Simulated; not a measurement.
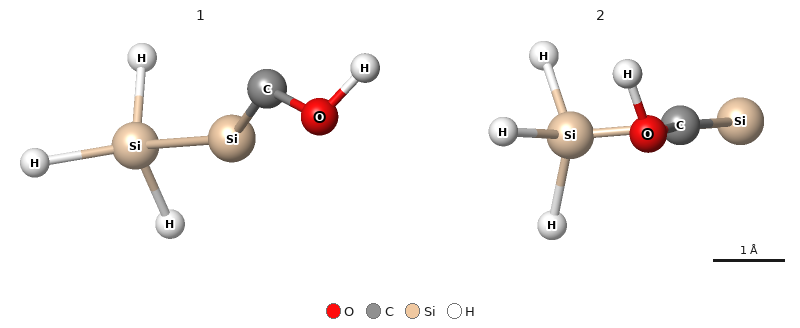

Two geometries of CH₄OSi₂, drawn at one scale. One is the start of a relaxation, the other its converged end. Style: ball-and-stick. Shown from a free direction.

Level of theory: RKS PBE0-D4/def2-TZVP. (force threshold 0.005 eV/Å; at most 200 steps)

> Which one is relaxed?

Structure 2 is the relaxed one. The largest move after the best rigid fit is that of an H atom, 2.07 Å. By element the largest moves are H 2.07 Å, Si 1.83 Å, O 1.34 Å, C 1.14 Å. Some distances before and after: C–Si 3.871 → 2.258 Å, Si–Si 2.270 → 2.422 Å, C–O 1.359 → 1.305 Å, C–Si 1.717 → 1.673 Å. Bond angles that change, for instance: C–Si–Si 152.0° → 63.9°, O–C–Si 135.9° → 169.4°, Si–Si–H 116.1° → 124.7°. Groups turn about Si–Si by about 65°. After 29 accepted moves (32 points after the start) the energy has fallen by 35.8 kcal/mol. Largest force component: 2 eV/Å at the start, 0.0041 eV/Å at the end. The line search rejected the trial steps at points 13, 21, 24 of the run.

Run time: the PBE0-D4/def2-TZVP relaxation behind this (8 atoms in its input) took 2.1 min of wall time on 2 threads of Arm Neoverse V1. Launch command: `dft run in.yaml --threads 2 --pin off --events-out ev --progress --plain --max-ram 4352MiB`. The host was shared, so the time is rough. The program was a development build.
